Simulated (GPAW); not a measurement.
## 1T-VSeTe monolayer: dipole along the normal against field, fitted and tested on a withheld row

System: 1T-VSeTe monolayer, 1 Te, 1 V and 1 Se in the cell. Cell as run: a = 3.489, b = 3.489, c = 21.293 Å, angles 90.0, 90.0, 120.0°, 3 atoms. From the study “Screening of a field by 1T-VSeTe monolayer”.

Method: GPAW, PAW setups; layer in a repeated cell with vacuum, relaxation of atoms and in-plane cell; induced dipole against applied field (GPAW 26.7.0). Settings shared by all rows: cutoff 400 eV. The relaxation of atoms and cell ran in a fully periodic cell without the dipole layer, so the atoms of this polar layer felt a small spurious field. One magnetic start was tried; another order may lie lower. The layer's cell and atoms come from the relaxation; spin-orbit coupling and temperature are left out.

The table, with one value held back:

| field (V/Å) | dipole along the normal (e·Å) |
| --- | --- |
| -0.2 | -0.0979 |
| -0.1 | ? |
| -0.05 | -0.0476 |
| 0 | -0.0310 |
| 0.05 | -0.0141 |
| 0.1 | 0.0027 |
| 0.2 | 0.0363 |
| 0.3 | 0.0700 |

**Question.** Fit the rows given and predict the dipole along the normal at field = -0.1 V/Å.

**Law.** In a weak field the induced dipole is proportional to the field, so the points should lie on a straight line whose intercept is the permanent dipole. In symbols, p = c0 + c1 F, with dipole along the normal in e·Å.

**Fit.** Least squares on 7 rows: the means are 0.0571429 for F and -0.0116571 for the value; the sums about the means are Sxx = 0.162143 and Sxy = 0.0544479. So c1 = Sxy/Sxx = 0.335802 and c0 = -0.0116571 − c1 × 0.0571429 = -0.030846.

| field (V/Å) | computed | fit | computed − fit |
| --- | --- | --- | --- |
| -0.2 | -0.0979 | -0.09801 | 0.00011 |
| -0.05 | -0.0476 | -0.04764 | 0.00004 |
| 0 | -0.0310 | -0.03085 | -0.00015 |
| 0.05 | -0.0141 | -0.01406 | -0.00004 |
| 0.1 | 0.0027 | 0.00273 | -0.00003 |
| 0.2 | 0.0363 | 0.03631 | -0.00001 |
| 0.3 | 0.0700 | 0.06989 | 0.00011 |

The slope, 0.336 e Å²/V, is the response of the cell; times 14.40 eV Å it is a polarisability volume α of 4.84 Å³. Over the cell's area of 10.54 Å², 4πα/A = 5.76 Å, which in a slab model is d (1 − 1/ε).

**Prediction.** At field = -0.1 V/Å the law predicts -0.06443 e·Å. The computed value is -0.0644 e·Å, within one unit of its last digit of the prediction. The row lies between fitted rows, so this is an interpolation. The miss is of the size of the rounding of the printed values.

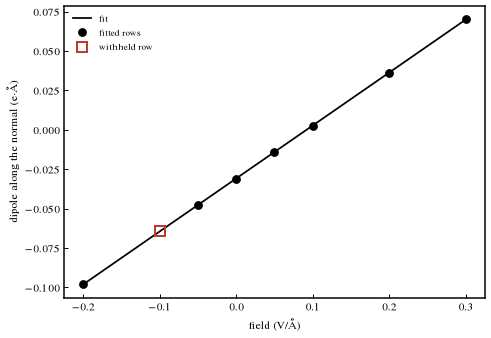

The rows, the fitted law and the withheld row.

Measured cost of this study's runs, whether or not they are used above (GPAW, whole script, PBE, spin-polarised, VTeSe, 3 atoms, k-mesh 9×9, cutoff 400 eV): 8 runs, 66 s to 4.1 min each, on 1 thread of Arm Neoverse V1, shared host.

[Hosts, paths, dates, database ids (printed as entryN), source tags and the programs' standing remarks are cut or masked in the printed files.]
